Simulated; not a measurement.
```xyz
5
charge 0, multiplicity 1
Si   -0.1370   -0.4680   -2.6844
F     0.5526   -1.2108   -1.4466
H    -1.6048   -0.4919   -2.4833
H     0.2309   -1.1900   -3.9249
H     0.3603    0.9271   -2.7265
```

Work out the structure from the coordinates.

It has 5 atoms: 1 fluorine, 3 hydrogen and 1 silicon (FH3Si). This geometry has C3v symmetry. Coordination: 1 Si tetrahedral.

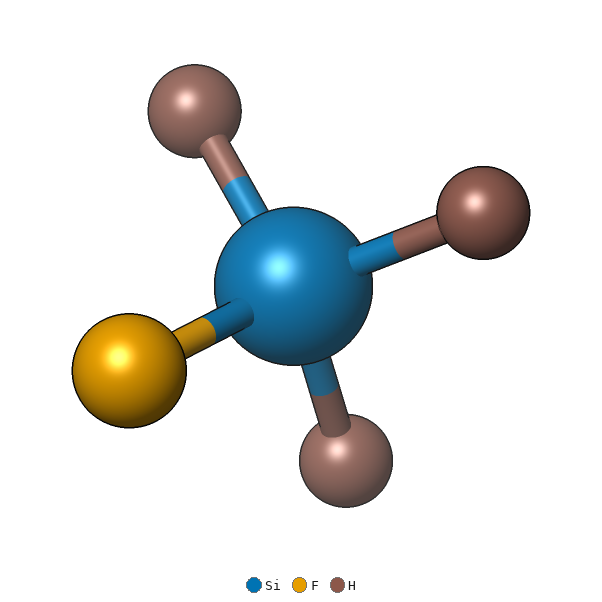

(Drawn from a calculation with the program.)

Time and hardware: the B3LYP-D4/def2-TZVPPD run behind this (5 atoms in its input) took 19 s (wall time) on one NVIDIA H100 GPU, with 4 threads (processor not recorded). The GPU was shared with other jobs. The program was a development build.
